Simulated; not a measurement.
KI: molecular dynamics (part 1 of 2)

The run: molecular dynamics of KI (Fm-3m, 2 atoms in the cell). Method and program: DFT, PBEsol, plane waves, PAW, no spin polarisation.

The structure was built on a prototype by a generator. The geometry comes from this level: r2SCAN. It belongs to a series of runs on one base structure; here: NVT, Langevin thermostat at 300 K.

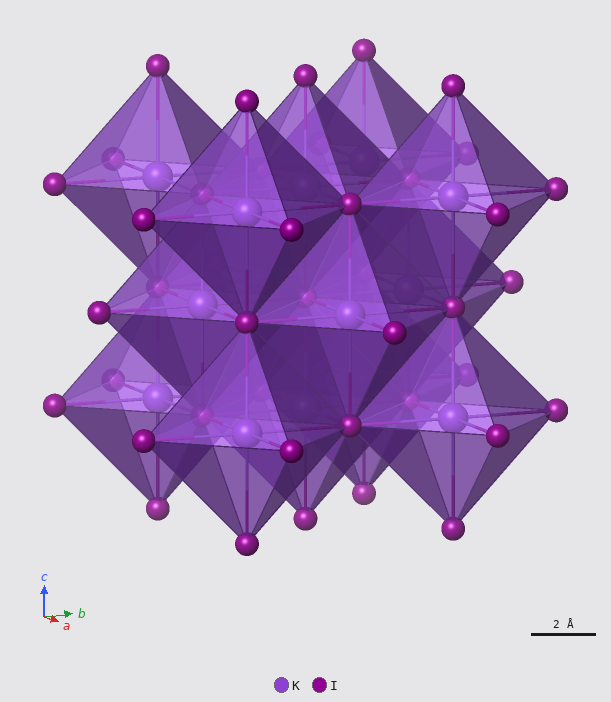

**Figure 1.** The input geometry (polyhedral view of the cell 4 times as large as that of the calculation, set on its symmetry axes, seen slightly off an axis; polyhedra are completed across the faces of the cell). An atom can appear more than once, as a periodic image.

### Input
```yaml
crystal:
  lattice:
    - [0.0, 3.5442843396, 3.5442843396]
    - [3.5442843396, 0.0, 3.5442843396]
    - [3.5442843396, 3.5442843396, 0.0]
  atoms:
    - { symbol: K, position: [0.0, 0.0, 0.0] }
    - { symbol: I, position: [0.5, 0.5, 0.5] }
kpoints:
  mp_grid: { grid: [4, 4, 4] }
hamiltonian:
  xc: pbesol
scf:
  occupations: { method: fermi_dirac, width: 0.026 }
md:
  ensemble: nvt_langevin
  temperature: 300
  timestep: 2.0
  n_steps: 40
  initial_velocities: maxwell_boltzmann
  seed: 6185
```

Launched with:
```bash
dft run input.yaml --threads 4 --pin off --max-ram 3686MiB --backend cpu --events-out ev --progress --plain --runs-dir out
```

### Log
```
Warning: md: disabling space-group detection — thermal motion breaks the input geometry's symmetry, so no spatial operation reduces the k-mesh or symmetrises the density; time reversal is kept, so that k and −k are solved as one point where they differ and the mesh holds both, and exact exchange and, on two spinor components, a DFT+U term hold to it where the run has them: on two components no moment then forms, and a state that bears one, which a typed moment (crystal.atoms[].spin; refused beside efield: under a hybrid functional) reaches, can lie lower, under hf by electronvolts; crystal.symmetry.detect: false (a key that needs symmetry detection or time reversal refuses this as the deck is read) with time_reversal: false beside it drops time reversal too
Engine: dft, aarch64-unknown-linux-gnu
Pseudopotentials: kind: paw
Pseudopotential: K, paw, valence charge 9, recommended cutoff 420 eV (normal), K.paw
Pseudopotential: I, paw, valence charge 17, recommended cutoff 420 eV (normal), I.paw
Functional definition: PBEsol
  exchange = pbesol_x
  correlation = pbesol_c
Crystal: 2 atoms, lattice volume = 89.046 Å³
Basis set: ecut = 420 eV, 1807 PW (Γ), exchange–correlation on 72×72×72 points (8 copies of the dense FFT grid, shifted against one another)
Bands: 17, of which v1, the nominal top of the filled ones, is band 13 counted from 1 (12 counted from 0)
Symmetry: 1 space group operations
k-points: 36 of 64 (time reversal used)
Non-local potential: K, projectors of the file, l = 0: 3, l = 1: 2, l = 2: 2
Non-local potential: I, projectors of the file, l = 0: 2, l = 1: 2, l = 2: 2, l = 3: 2
PAW form: soft (Blöchl's): semilocal exchange-correlation on the pseudo side does not see the compensation charge
PAW frozen core: K, regenerated for the run's functional, and the local potential with it (the file was generated under x = pbe(κ = 0.804, μ = 0.2195149727645171), c = pbe(β = 0.06672455060314922))
PAW frozen core: I, regenerated for the run's functional, and the local potential with it (the file was generated under x = pbe(κ = 0.804, μ = 0.2195149727645171), c = pbe(β = 0.06672455060314922))
PAW one-centre angular grid: K, 110 points (default); XC on 64 Gauss nodes
PAW one-centre angular grid: I, 590 points (default); XC on 64 Gauss nodes
Initial density: superposition of atomic densities (neutral atoms: chi_scale 0, normalization atom), corrected by the library's trained network
Initial wavefunctions: pseudopotential atomic-orbital guess
Functional: x = pbesol(κ = 0.804, μ = 0.12345679012345678), c = pbesol(β = 0.046)
SCF iter   1: F=—  HF=-8951.252107 eV  |F-HF|=—  |Δ(HF+E_count)|=         —  Δρ=1.75e-3  dr2=1.78e-3  ethr=1.77e-3  ⟨swp⟩=6.9  Hψ=3618  notcnv=0
preconditioner: auto → none  [insulator: Δε(μ)=3.792 eV  Ē_g=13.591 eV  σ=0.026 eV  W_gap=1.00  n_scr=14 (ndim 8)  ℏωp=14.7 eV  f_vac=0.141  D(μ)=0.00/eV (n_scr^D=0)  ε∞_Penn≈2.2]
SCF iter   2: F=—  HF=-8951.250529 eV  |F-HF|=—  |Δ(HF+E_count)|=   1.58e-3  Δρ=8.55e-4  dr2=4.67e-4  ethr=6.85e-6  ⟨swp⟩=2.1  Hψ=1513  notcnv=0
SCF iter   3: F=—  HF=-8951.250546 eV  |F-HF|=—  |Δ(HF+E_count)|=   1.71e-5  Δρ=3.70e-4  dr2=1.97e-4  ethr=1.80e-6  ⟨swp⟩=2.0  Hψ=1218  notcnv=0
SCF iter   4: F=—  HF=-8951.250460 eV  |F-HF|=—  |Δ(HF+E_count)|=   8.62e-5  Δρ=1.18e-4  dr2=8.69e-6  ethr=7.58e-7  ⟨swp⟩=2.9  Hψ=953  notcnv=0
SCF iter   5: F=—  HF=-8951.250459 eV  |F-HF|=—  |Δ(HF+E_count)|=   1.33e-6  Δρ=1.65e-5  dr2=3.92e-7  ethr=3.34e-8  ⟨swp⟩=2.0  Hψ=1077  notcnv=0
SCF iter   6: F=—  HF=-8951.250459 eV  |F-HF|=—  |Δ(HF+E_count)|=   1.49e-7  Δρ=2.80e-6  dr2=1.18e-8  ethr=1.51e-9  ⟨swp⟩=2.0  Hψ=1034  notcnv=0
SCF iter   7: F=-8951.250459 eV  HF=-8951.250459 eV  |F-HF|=1.66e-10  |Δ(HF+E_count)|=   3.63e-9  Δρ=5.50e-7  dr2=2.52e-10  ethr=7.69e-12  ⟨swp⟩=5.0  Hψ=2296  notcnv=0
SCF 1 converged in 7 iterations: F = -8951.250459 eV  dr2 = 2.52e-10
  greatest PAW one-centre occupation: 0.999 electrons in one spin orbital (limit 2), on the I atom at site 1 (counted from 0), in its partial waves of l = 2
md step     0: t =     0.00 fs  T =   150.0 K  F+E_penalty+E_count = -8951.25045874 eV  E_kin = 0.038778 eV  (7 SCF iters)
Initial density: handed on by an earlier stage of this run
Initial wavefunctions: those handed on with the density
iter 1 solved again at ethr=3.47e-7 eV; its pass at ethr=3.10e-3 eV (dr2=9.01e-5 eV) is discarded
SCF iter   1: F=—  HF=-8951.250477 eV  |F-HF|=—  |Δ(HF+E_count)|=         —  Δρ=3.87e-4  dr2=1.81e-4  ethr=3.47e-7  ⟨swp⟩=3.1  Hψ=4415  notcnv=0
eigensolver tolerance schedule calibrated: the retry pair's looser diagonalisation under-reported the residual by θ = 0.50 (0.13/decade); ethr = c·dr2/N_el runs at the constant in force after the calibration composes with the one it found (an armed cap, an earlier calibration), c = 6.2e-2
preconditioner: auto → none  [insulator: Δε(μ)=3.798 eV  Ē_g=13.607 eV  σ=0.026 eV  W_gap=1.00  n_scr=14 (ndim 8)  ℏωp=14.7 eV  f_vac=0.134  D(μ)=0.00/eV (n_scr^D=0)  ε∞_Penn≈2.2]
SCF iter   2: F=—  HF=-8951.250405 eV  |F-HF|=—  |Δ(HF+E_count)|=   7.20e-5  Δρ=9.24e-5  dr2=3.06e-6  ethr=3.47e-7  ⟨swp⟩=2.2  Hψ=859  notcnv=0
SCF iter   3: F=—  HF=-8951.250405 eV  |F-HF|=—  |Δ(HF+E_count)|=   6.22e-7  Δρ=3.98e-5  dr2=4.55e-7  ethr=7.32e-9  ⟨swp⟩=2.8  Hψ=1131  notcnv=0
SCF iter   4: F=—  HF=-8951.250405 eV  |F-HF|=—  |Δ(HF+E_count)|=   1.70e-8  Δρ=6.17e-6  dr2=2.63e-8  ethr=1.09e-9  ⟨swp⟩=3.0  Hψ=1294  notcnv=0
SCF iter   5: F=-8951.250405 eV  HF=-8951.250405 eV  |F-HF|=7.99e-10  |Δ(HF+E_count)|=   2.78e-9  Δρ=9.90e-7  dr2=6.95e-10  ethr=4.78e-12  ⟨swp⟩=5.0  Hψ=2297  notcnv=0
SCF 2 converged in 5 iterations: F = -8951.250405 eV  dr2 = 6.95e-10
md step     1: t =     2.00 fs  T =   216.1 K  F+E_penalty+E_count = -8951.25040521 eV  E_kin = 0.055861 eV  (5 SCF iters)
[... from here on the SCF iterations and repeated set-up lines of each step are left out, up to the last step ...]
SCF 3 converged in 5 iterations: F = -8951.250237 eV  dr2 = 7.11e-10
md step     2: t =     4.00 fs  T =   199.4 K  F+E_penalty+E_count = -8951.25023656 eV  E_kin = 0.051546 eV  (5 SCF iters)
SCF 4 converged in 5 iterations: F = -8951.249972 eV  dr2 = 1.82e-9
md step     3: t =     6.00 fs  T =   201.5 K  F+E_penalty+E_count = -8951.24997250 eV  E_kin = 0.052090 eV  (5 SCF iters)
SCF 5 converged in 5 iterations: F = -8951.249633 eV  dr2 = 9.89e-10
md step     4: t =     8.00 fs  T =   157.0 K  F+E_penalty+E_count = -8951.24963335 eV  E_kin = 0.040577 eV  (5 SCF iters)
SCF 6 converged in 4 iterations: F = -8951.249266 eV  dr2 = 1.19e-9
md step     5: t =    10.00 fs  T =    98.9 K  F+E_penalty+E_count = -8951.24926644 eV  E_kin = 0.025567 eV  (4 SCF iters)
SCF 7 converged in 4 iterations: F = -8951.248911 eV  dr2 = 2.02e-10
md step     6: t =    12.00 fs  T =    77.3 K  F+E_penalty+E_count = -8951.24891089 eV  E_kin = 0.019982 eV  (4 SCF iters)
SCF 8 converged in 4 iterations: F = -8951.248544 eV  dr2 = 5.33e-11
md step     7: t =    14.00 fs  T =    98.4 K  F+E_penalty+E_count = -8951.24854415 eV  E_kin = 0.025428 eV  (4 SCF iters)
SCF 9 converged in 4 iterations: F = -8951.248123 eV  dr2 = 2.85e-10
md step     8: t =    16.00 fs  T =   106.6 K  F+E_penalty+E_count = -8951.24812345 eV  E_kin = 0.027563 eV  (4 SCF iters)
SCF 10 converged in 4 iterations: F = -8951.247690 eV  dr2 = 1.26e-10
md step     9: t =    18.00 fs  T =   103.3 K  F+E_penalty+E_count = -8951.24769009 eV  E_kin = 0.026711 eV  (4 SCF iters)
SCF 11 converged in 5 iterations: F = -8951.247284 eV  dr2 = 7.19e-10
md step    10: t =    20.00 fs  T =   101.5 K  F+E_penalty+E_count = -8951.24728398 eV  E_kin = 0.026229 eV  (5 SCF iters)
SCF 12 converged in 3 iterations: F = -8951.246843 eV  dr2 = 1.84e-9
md step    11: t =    22.00 fs  T =   108.8 K  F+E_penalty+E_count = -8951.24684300 eV  E_kin = 0.028129 eV  (3 SCF iters)
SCF 13 converged in 4 iterations: F = -8951.246335 eV  dr2 = 3.95e-10
md step    12: t =    24.00 fs  T =   138.0 K  F+E_penalty+E_count = -8951.24633493 eV  E_kin = 0.035685 eV  (4 SCF iters)
SCF 14 converged in 4 iterations: F = -8951.245832 eV  dr2 = 9.23e-11
md step    13: t =    26.00 fs  T =   180.5 K  F+E_penalty+E_count = -8951.24583161 eV  E_kin = 0.046661 eV  (4 SCF iters)
SCF 15 converged in 4 iterations: F = -8951.245431 eV  dr2 = 2.23e-10
md step    14: t =    28.00 fs  T =   144.2 K  F+E_penalty+E_count = -8951.24543054 eV  E_kin = 0.037266 eV  (4 SCF iters)
SCF 16 converged in 4 iterations: F = -8951.245101 eV  dr2 = 8.19e-11
md step    15: t =    30.00 fs  T =   171.7 K  F+E_penalty+E_count = -8951.24510097 eV  E_kin = 0.044394 eV  (4 SCF iters)
SCF 17 converged in 3 iterations: F = -8951.244774 eV  dr2 = 8.53e-10
md step    16: t =    32.00 fs  T =   106.4 K  F+E_penalty+E_count = -8951.24477396 eV  E_kin = 0.027495 eV  (3 SCF iters)
SCF 18 converged in 4 iterations: F = -8951.244550 eV  dr2 = 2.36e-10
md step    17: t =    34.00 fs  T =    95.2 K  F+E_penalty+E_count = -8951.24454975 eV  E_kin = 0.024617 eV  (4 SCF iters)
SCF 19 converged in 3 iterations: F = -8951.244401 eV  dr2 = 8.16e-10
md step    18: t =    36.00 fs  T =    72.7 K  F+E_penalty+E_count = -8951.24440147 eV  E_kin = 0.018802 eV  (3 SCF iters)
SCF 20 converged in 4 iterations: F = -8951.244232 eV  dr2 = 6.10e-11
md step    19: t =    38.00 fs  T =    70.3 K  F+E_penalty+E_count = -8951.24423155 eV  E_kin = 0.018181 eV  (4 SCF iters)
SCF 21 converged in 5 iterations: F = -8951.244240 eV  dr2 = 8.18e-10
md step    20: t =    40.00 fs  T =   114.0 K  F+E_penalty+E_count = -8951.24424019 eV  E_kin = 0.029462 eV  (5 SCF iters)
SCF 22 converged in 4 iterations: F = -8951.244502 eV  dr2 = 2.68e-10
md step    21: t =    42.00 fs  T =   130.2 K  F+E_penalty+E_count = -8951.24450175 eV  E_kin = 0.033660 eV  (4 SCF iters)
SCF 23 converged in 4 iterations: F = -8951.244744 eV  dr2 = 1.01e-9
md step    22: t =    44.00 fs  T =   179.4 K  F+E_penalty+E_count = -8951.24474402 eV  E_kin = 0.046375 eV  (4 SCF iters)
SCF 24 converged in 4 iterations: F = -8951.244951 eV  dr2 = 1.17e-10
md step    23: t =    46.00 fs  T =   224.4 K  F+E_penalty+E_count = -8951.24495073 eV  E_kin = 0.058009 eV  (4 SCF iters)
SCF 25 converged in 4 iterations: F = -8951.245163 eV  dr2 = 6.65e-10
md step    24: t =    48.00 fs  T =   202.0 K  F+E_penalty+E_count = -8951.24516324 eV  E_kin = 0.052209 eV  (4 SCF iters)
SCF 26 converged in 4 iterations: F = -8951.245453 eV  dr2 = 1.63e-10
md step    25: t =    50.00 fs  T =   192.8 K  F+E_penalty+E_count = -8951.24545279 eV  E_kin = 0.049848 eV  (4 SCF iters)
SCF 27 converged in 4 iterations: F = -8951.245923 eV  dr2 = 1.65e-10
md step    26: t =    52.00 fs  T =   156.4 K  F+E_penalty+E_count = -8951.24592327 eV  E_kin = 0.040421 eV  (4 SCF iters)
SCF 28 converged in 4 iterations: F = -8951.246460 eV  dr2 = 3.66e-10
md step    27: t =    54.00 fs  T =   183.4 K  F+E_penalty+E_count = -8951.24646048 eV  E_kin = 0.047417 eV  (4 SCF iters)
SCF 29 converged in 4 iterations: F = -8951.246980 eV  dr2 = 9.71e-11
md step    28: t =    56.00 fs  T =   233.9 K  F+E_penalty+E_count = -8951.24697969 eV  E_kin = 0.060475 eV  (4 SCF iters)
SCF 30 converged in 3 iterations: F = -8951.247446 eV  dr2 = 8.23e-10
md step    29: t =    58.00 fs  T =   230.3 K  F+E_penalty+E_count = -8951.24744621 eV  E_kin = 0.059549 eV  (3 SCF iters)
SCF 31 converged in 5 iterations: F = -8951.247939 eV  dr2 = 3.24e-10
md step    30: t =    60.00 fs  T =   270.4 K  F+E_penalty+E_count = -8951.24793891 eV  E_kin = 0.069893 eV  (5 SCF iters)
SCF 32 converged in 4 iterations: F = -8951.248376 eV  dr2 = 4.62e-10
md step    31: t =    62.00 fs  T =   251.5 K  F+E_penalty+E_count = -8951.24837645 eV  E_kin = 0.065028 eV  (4 SCF iters)
SCF 33 converged in 4 iterations: F = -8951.248742 eV  dr2 = 4.05e-10
md step    32: t =    64.00 fs  T =   318.6 K  F+E_penalty+E_count = -8951.24874197 eV  E_kin = 0.082365 eV  (4 SCF iters)
SCF 34 converged in 4 iterations: F = -8951.249123 eV  dr2 = 2.85e-10
md step    33: t =    66.00 fs  T =   378.1 K  F+E_penalty+E_count = -8951.24912290 eV  E_kin = 0.097743 eV  (4 SCF iters)
SCF 35 converged in 4 iterations: F = -8951.249452 eV  dr2 = 3.23e-10
md step    34: t =    68.00 fs  T =   348.4 K  F+E_penalty+E_count = -8951.24945187 eV  E_kin = 0.090057 eV  (4 SCF iters)
SCF 36 converged in 4 iterations: F = -8951.249663 eV  dr2 = 1.12e-10
md step    35: t =    70.00 fs  T =   241.4 K  F+E_penalty+E_count = -8951.24966294 eV  E_kin = 0.062398 eV  (4 SCF iters)
SCF 37 converged in 3 iterations: F = -8951.249791 eV  dr2 = 2.00e-9
md step    36: t =    72.00 fs  T =   297.3 K  F+E_penalty+E_count = -8951.24979124 eV  E_kin = 0.076853 eV  (3 SCF iters)
SCF 38 converged in 3 iterations: F = -8951.249871 eV  dr2 = 1.46e-9
md step    37: t =    74.00 fs  T =   316.1 K  F+E_penalty+E_count = -8951.24987126 eV  E_kin = 0.081730 eV  (3 SCF iters)
SCF 39 converged in 3 iterations: F = -8951.249883 eV  dr2 = 7.70e-10
md step    38: t =    76.00 fs  T =   414.0 K  F+E_penalty+E_count = -8951.24988313 eV  E_kin = 0.107038 eV  (3 SCF iters)
SCF 40 converged in 4 iterations: F = -8951.249801 eV  dr2 = 4.42e-10
md step    39: t =    78.00 fs  T =   366.4 K  F+E_penalty+E_count = -8951.24980060 eV  E_kin = 0.094712 eV  (4 SCF iters)
iter 1 solved again at ethr=6.89e-7 eV; its pass at ethr=3.10e-3 eV (dr2=1.79e-4 eV) is discarded
SCF iter   1: F=—  HF=-8951.249721 eV  |F-HF|=—  |Δ(HF+E_count)|=         —  Δρ=3.30e-4  dr2=8.79e-5  ethr=6.89e-7  ⟨swp⟩=3.0  Hψ=4460  notcnv=0
SCF iter   2: F=—  HF=-8951.249693 eV  |F-HF|=—  |Δ(HF+E_count)|=   2.85e-5  Δρ=1.48e-4  dr2=5.29e-6  ethr=3.38e-7  ⟨swp⟩=2.2  Hψ=1078  notcnv=0
SCF iter   3: F=—  HF=-8951.249691 eV  |F-HF|=—  |Δ(HF+E_count)|=   2.06e-6  Δρ=6.84e-5  dr2=9.88e-7  ethr=2.03e-8  ⟨swp⟩=2.0  Hψ=1067  notcnv=0
SCF iter   4: F=—  HF=-8951.249693 eV  |F-HF|=—  |Δ(HF+E_count)|=   2.33e-6  Δρ=1.77e-5  dr2=8.82e-8  ethr=3.80e-9  ⟨swp⟩=1.2  Hψ=639  notcnv=0
SCF iter   5: F=-8951.249693 eV  HF=-8951.249693 eV  |F-HF|=1.12e-9  |Δ(HF+E_count)|=  2.42e-10  Δρ=1.78e-6  dr2=1.04e-9  ethr=7.69e-12  ⟨swp⟩=4.0  Hψ=2842  notcnv=0
SCF 41 converged in 5 iterations: F = -8951.249693 eV  dr2 = 1.04e-9
md step    40: t =    80.00 fs  T =   277.2 K  F+E_penalty+E_count = -8951.24969297 eV  E_kin = 0.071675 eV  (5 SCF iters)
```

The PBEsol dynamics run behind this (2 atoms in its input) took 36 s of wall time on 4 threads of Arm Neoverse V2, with a peak memory of 0.44 GiB. The host was shared, and the program was a development build.
